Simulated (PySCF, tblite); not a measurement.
# C₅H₅NO: vibronic structure, part 2 of 2

tblite 0.8.0 and PySCF 2.14.0. Atoms count from 0. The steps go on from the part before.

## 6. Vibronic structure: TDDFT mPW1PW91/6-311G*

The job: settings as JSON, then the geometry in Å.

```
{"job": {"kind": "vib", "xc": "mPW1PW91", "basis": "6-311G*", "tda": false}, "charge": 0, "multiplicity": 1}
C     -0.517674     2.378596     0.342993
C     -0.046965     1.278565     0.236253
C      0.494241    -0.022291     0.108039
C      1.908104    -0.222356     0.359532
O      2.489077    -1.283846     0.282618
C     -0.279554    -1.088822    -0.244213
N     -1.595372    -1.033865    -0.500853
H     -0.910910     3.345853     0.441469
H      2.446923     0.702959     0.640273
H      0.197165    -2.056579    -0.324007
H     -2.067820    -0.147506    -0.433684
H     -2.116017    -1.851392    -0.757929
```

With the program's defaults for keys left out, this is: TDDFT mPW1PW91/6-311G* vertical-gradient vibronic structure (displaced harmonic oscillators, Condon), gas phase.

What it wrote:

```text
final grid: 48560 points
cycle   1  E = -323.2587032778  dE =  1.300e+00  |g| = 8.534e-01  |ddm| = 3.401e+00
cycle   2  E = -322.7091351596  dE =  5.496e-01  |g| = 1.809e+00  |ddm| = 4.503e+00
cycle   3  E = -323.4083811000  dE = -6.992e-01  |g| = 1.933e-01  |ddm| = 3.731e+00
cycle   4  E = -323.4152310370  dE = -6.850e-03  |g| = 1.035e-01  |ddm| = 3.113e-01
cycle   5  E = -323.4170065172  dE = -1.775e-03  |g| = 6.051e-02  |ddm| = 1.098e-01
cycle   6  E = -323.4178641774  dE = -8.577e-04  |g| = 8.695e-03  |ddm| = 4.009e-02
cycle   7  E = -323.4178802127  dE = -1.604e-05  |g| = 3.918e-03  |ddm| = 9.363e-03
cycle   8  E = -323.4178834897  dE = -3.277e-06  |g| = 9.435e-04  |ddm| = 4.785e-03
cycle   9  E = -323.4178836731  dE = -1.834e-07  |g| = 3.908e-04  |ddm| = 2.360e-03
cycle  10  E = -323.4178837054  dE = -3.227e-08  |g| = 9.416e-05  |ddm| = 3.827e-04
cycle  11  E = -323.4178837065  dE = -1.142e-09  |g| = 6.535e-05  |ddm| = 1.599e-04
cycle  12  E = -323.4178837076  dE = -1.079e-09  |g| = 7.949e-06  |ddm| = 5.681e-05
cycle  13  E = -323.4178837076  dE = -1.262e-11  |g| = 2.002e-06  |ddm| = 1.144e-05
converged SCF energy = -323.4178837076

Singlet excitations (eV, f): 4.033 (0.0001)  4.734 (0.2414)  5.529 (0.0001)  5.798 (0.0001)  6.070 (0.1437)  6.108 (0.0025)

State S1  4.0330 eV  f = 0.00011  H-1->L 0.92
  relaxed dipole 1.987 D, largest gradient of the excitation energy 0.0917 Eh/bohr
  mode    cm-1        S   lambda/meV  Raman
   24   1719.9    0.7894     168.3   1.000
   23   1606.7    0.2353      46.9   0.260
   20   1315.0    0.2455      40.0   0.182
    4    180.6    1.0660      23.9   0.015
    9    500.0    0.1891      11.7   0.020
   22   1458.4    0.0421       7.6   0.038
   21   1389.8    0.0358       6.2   0.030
   18   1220.3    0.0401       6.1   0.026
   17   1023.5    0.0312       4.0   0.014
   19   1282.2    0.0233       3.7   0.016
   13    679.1    0.0372       3.1   0.007
    1    117.0    0.1692       2.5   0.001
  reorganisation energy 0.3306 eV, total S 2.966, 0-0 3.7024 eV
  absorption maximum 3.932 eV, width 0.488 eV

State S2  4.7340 eV  f = 0.24145  H->L 0.97
  relaxed dipole 6.791 D, largest gradient of the excitation energy 0.0613 Eh/bohr
  mode    cm-1        S   lambda/meV  Raman
   23   1606.7    0.3834      76.4   1.000
   14    832.9    0.4024      41.6   0.282
   25   2255.6    0.1305      36.5   0.671
   11    608.1    0.2801      21.1   0.105
   20   1315.0    0.0965      15.7   0.169
   22   1458.4    0.0864      15.6   0.186
    9    500.0    0.2282      14.2   0.058
   18   1220.3    0.0508       7.7   0.076
   24   1719.9    0.0306       6.5   0.091
   21   1389.8    0.0351       6.0   0.068
    7    359.0    0.1247       5.6   0.016
   13    679.1    0.0153       1.3   0.007
  reorganisation energy 0.2522 eV, total S 1.940, 0-0 4.4818 eV
  absorption maximum 4.484 eV, width 0.332 eV

State S5  6.0703 eV  f = 0.14373  H->L+2 0.82
  relaxed dipole 5.915 D, largest gradient of the excitation energy 0.1381 Eh/bohr
  mode    cm-1        S   lambda/meV  Raman
   25   2255.6    0.7044     197.0   1.000
    7    359.0    1.2388      55.1   0.045
   18   1220.3    0.2851      43.1   0.118
   14    832.9    0.2458      25.4   0.048
   19   1282.2    0.1555      24.7   0.071
   23   1606.7    0.0946      18.8   0.068
   21   1389.8    0.1018      17.5   0.055
    9    500.0    0.2777      17.2   0.019
    4    180.6    0.6610      14.8   0.006
   28   3397.2    0.0214       9.0   0.069
   22   1458.4    0.0389       7.0   0.023
    1    117.0    0.3213       4.7   0.001
  reorganisation energy 0.4437 eV, total S 4.234, 0-0 5.6266 eV
  absorption maximum 5.973 eV, width 0.692 eV

State T1  2.8976 eV  f = 0.00000  H->L 0.96
  relaxed dipole 5.576 D, largest gradient of the excitation energy 0.0788 Eh/bohr
  mode    cm-1        S   lambda/meV  Raman
   23   1606.7    0.4963      98.9   1.000
   20   1315.0    0.3224      52.6   0.435
   14    832.9    0.4556      47.0   0.247
    9    500.0    0.5404      33.5   0.105
   22   1458.4    0.1592      28.8   0.264
   25   2255.6    0.0628      17.6   0.249
   11    608.1    0.1370      10.3   0.040
    4    180.6    0.4452      10.0   0.011
   24   1719.9    0.0235       5.0   0.054
   19   1282.2    0.0265       4.2   0.034
   21   1389.8    0.0178       3.1   0.027
    7    359.0    0.0640       2.8   0.006
  reorganisation energy 0.3211 eV, total S 2.790, 0-0 2.5765 eV
  absorption maximum 2.776 eV, width 0.536 eV
```

It took 20 s on 1 thread of Arm Neoverse V2, shared host; peak memory 0.84 GiB.

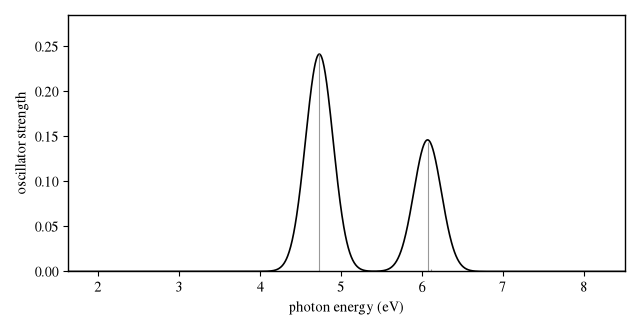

Absorption lines of the singlets. Lines are broadened to a width of 0.40 eV (Gaussian).

## 7. What came out

This closing draws on all 2 parts.

```
                                                                                        quantity                     value
                                                       strongest single infrared mode (GFN2-xTB)     1607 cm⁻¹, 849 km/mol
                                                                    zero-point energy (GFN2-xTB)             53.0 kcal/mol
S1: vertical, reorganisation, 0-0, total S (step 4, TDDFT CAM-B3LYP/6-31G*, modes from GFN2-xTB)  4.19, 0.30, 3.89 eV; 2.2
S2: vertical, reorganisation, 0-0, total S (step 4, TDDFT CAM-B3LYP/6-31G*, modes from GFN2-xTB)  4.95, 0.28, 4.66 eV; 2.3
S5: vertical, reorganisation, 0-0, total S (step 4, TDDFT CAM-B3LYP/6-31G*, modes from GFN2-xTB)  6.34, 0.49, 5.86 eV; 4.5
                                                           surface potential, least and greatest        -1.95 V and 2.58 V
      S1: vertical, reorganisation, 0-0, total S (step 5, TDA HSE06/6-31G*, modes from GFN2-xTB)  4.02, 0.36, 3.67 eV; 3.3
      S2: vertical, reorganisation, 0-0, total S (step 5, TDA HSE06/6-31G*, modes from GFN2-xTB)  5.11, 0.22, 4.90 eV; 1.6
      S9: vertical, reorganisation, 0-0, total S (step 5, TDA HSE06/6-31G*, modes from GFN2-xTB)  7.22, 0.54, 6.67 eV; 7.9
S1: vertical, reorganisation, 0-0, total S (step 6, TDDFT mPW1PW91/6-311G*, modes from GFN2-xTB)  4.03, 0.33, 3.70 eV; 3.0
S2: vertical, reorganisation, 0-0, total S (step 6, TDDFT mPW1PW91/6-311G*, modes from GFN2-xTB)  4.73, 0.25, 4.48 eV; 1.9
S5: vertical, reorganisation, 0-0, total S (step 6, TDDFT mPW1PW91/6-311G*, modes from GFN2-xTB)  6.07, 0.44, 5.63 eV; 4.2
```

In words: No mode is imaginary among the 30: a minimum at this level. The strongest single mode, at 1607 cm⁻¹, moves mainly C5 and C2. GFN2-xTB is a fitted tight-binding method: band positions and strengths are rough. Its intensities can rank the bands wrongly. The vibronic model keeps the ground-state modes (from xTB) and shifts them along the gradient alone, so it can miss much of the relaxation that a full optimisation finds. Some states lie very close; unless symmetry makes them partners, their order is unsure.
